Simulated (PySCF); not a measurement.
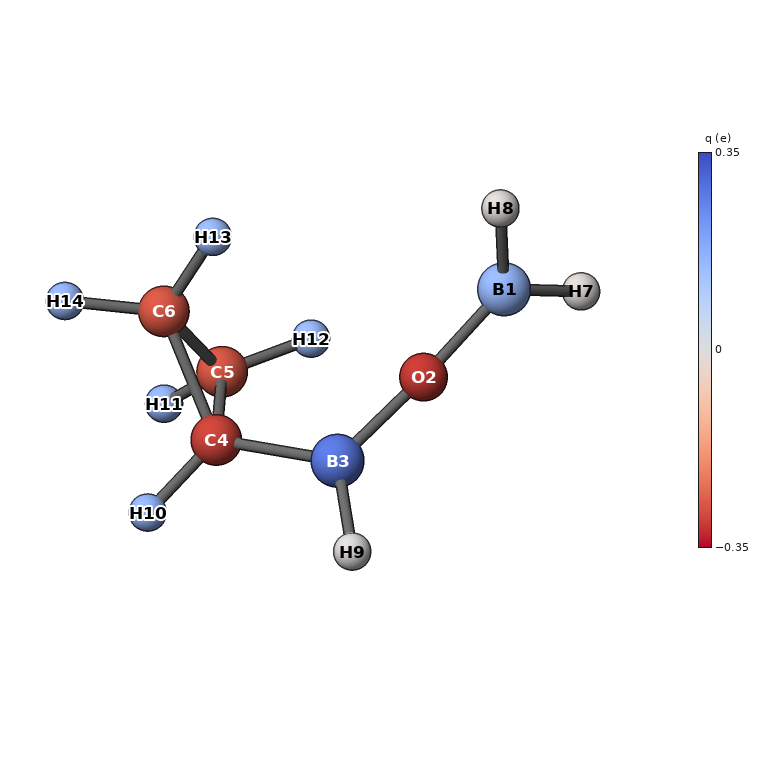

Atoms are coloured by their IAO charges. The geometry was computed by an optimisation with GFN2-xTB. No frequency run is at hand to confirm it as a minimum. Properties computed with PBE0/pcSseg-1, gas phase (PySCF 2.14.0).

### Which atom carries the highest charge (most positive or least negative)?

B3 (0.27 e).

### And the lowest?

O2 (−0.31 e).

Give the IAO charges atom by atom.

```tsv
atom	value (e)
B1	0.15
O2	−0.31
B3	0.27
C4	−0.29
C5	−0.27
C6	−0.27
H7	−0.01
H8	−0.01
H9	0.00
H10	0.15
H11	0.15
H12	0.14
H13	0.14
H14	0.15
```

The geometry is semi-empirical. Around B such bond lengths and angles can be off by a tenth of an ångström or more and by several degrees, and values that hang on the shape move with them.

Timing: the PBE0/pcSseg-1 NMR shielding run behind this (14 atoms in its input) took 19 s of wall time on one thread of Intel Xeon Platinum 8259CL, with a peak memory of 0.66 GiB. The host was shared with other jobs.
